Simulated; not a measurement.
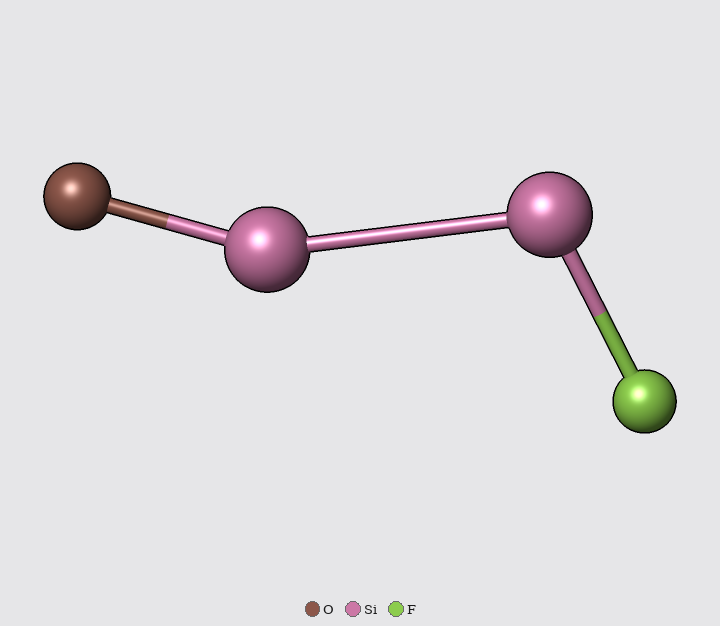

Ball-and-stick drawing of a structure. Every bond is drawn as one stick, whatever its order.

Charge −1, singlet. The geometry was computed by an optimisation with PBE0-D4/def2-TZVPD. No frequency run is at hand to confirm it as a minimum.

Q: Count the atoms of each element.

A: Si₂OF⁻, 4 atoms: 2 silicon, 1 oxygen and 1 fluorine.

Q: How many atoms are distinct by symmetry?

A: 4: 1 O, 1 Si, 1 Si, 1 F.

Q: Count the bonded pairs by element.

A: 1 O–Si, 1 Si–Si, 1 F–Si. Sticks follow a distance rule.

Q: What is the point group of this geometry?

A: Cs.

Run time: the PBE0-D4/def2-TZVPD run behind this (4 atoms in its input) took 33 s of wall time on 2 threads of Arm Neoverse V1. The host was shared, and the program was a development build.
